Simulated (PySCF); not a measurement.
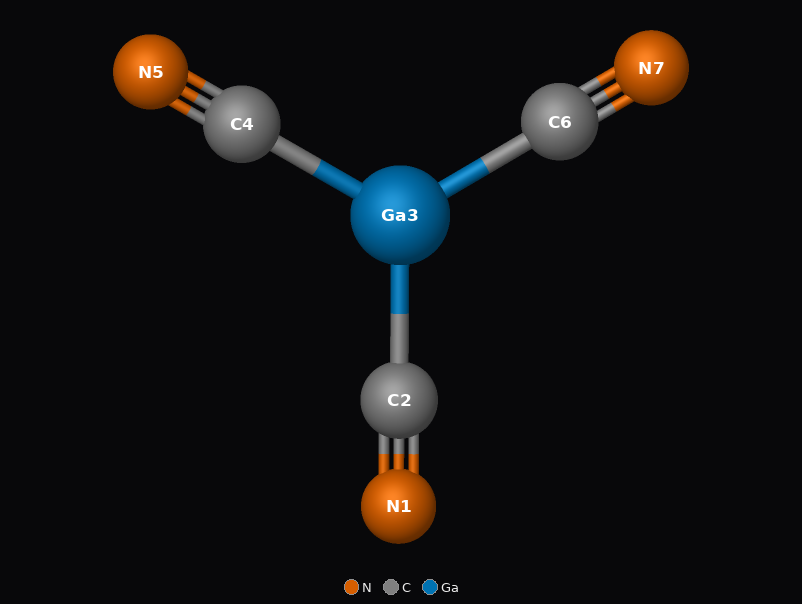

Computed geometry: GFN2-xTB optimisation. No frequency run is at hand to confirm it as a minimum. Method: delta-SCF UKS SCAN, pcX-2 on the ionised atom, pcseg-1 elsewhere, spin-free X2C (PySCF 2.14.0).

Give the core-electron binding energies (to vacuum) of N1 1s, C2 1s.

```
atom  level  binding energy (eV)
  N1     1s                406.3
  C2     1s                292.8
```

The geometry is semi-empirical. Around Ga such bond lengths and angles can be off by a tenth of an ångström or more and by several degrees, and values that hang on the shape move with them.

Cost: the PySCF run behind this (7 atoms in its input) needed 11 s of wall time on one thread (processor not recorded).
